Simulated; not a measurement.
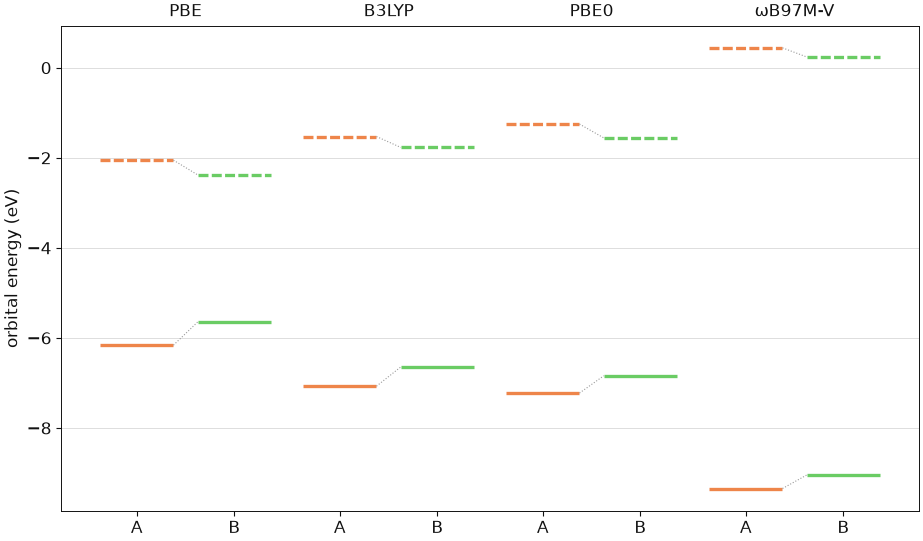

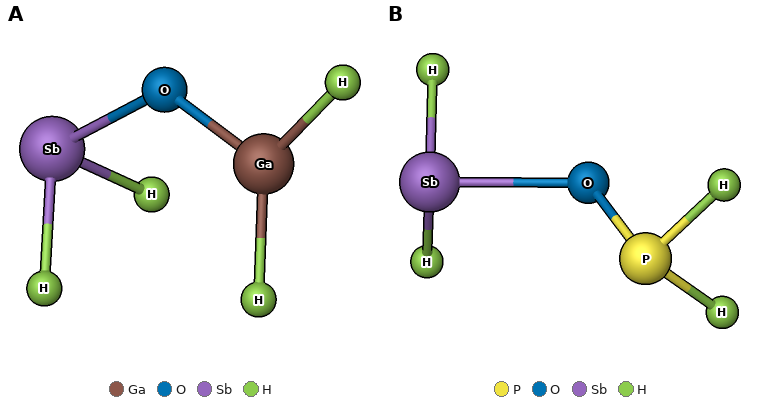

One change: A, GaSbH₄O (SMILES [GaH2][O][SbH2]), becomes B, SbPH₄O (SMILES P[O][SbH2]). GaH₂ on O is replaced by PH₂. HOMO (solid) and LUMO (dashed) computed in def2-TZVPP at PBE0-D4/def2-TZVP geometries, both minima by their frequencies, gas phase. Empty levels above zero depend strongly on the basis.

Q: What does the change do to HOMO and LUMO?

A: PBE: the HOMO rises by 0.52 eV, the LUMO falls by 0.33 eV, and the separation goes from 4.11 to 3.26 eV. B3LYP: the HOMO rises by 0.43 eV, the LUMO falls by 0.24 eV, and the separation goes from 5.54 to 4.87 eV. PBE0: the HOMO rises by 0.38 eV, the LUMO falls by 0.31 eV, and the separation goes from 5.97 to 5.28 eV. ωB97M-V: the HOMO rises by 0.30 eV, the LUMO falls by 0.20 eV, and the separation goes from 9.79 to 9.28 eV.

Q: Do the functionals agree on the effect?

A: They agree on the direction for both levels; the HOMO shift lies between 0.30 and 0.52 eV and the LUMO shift between −0.33 and −0.20 eV, while the separations themselves differ by up to 6.0 eV between functionals.

Known limits of this run: core potentials past krypton; spin-orbit coupling is left out, and with Sb it can shift these values.
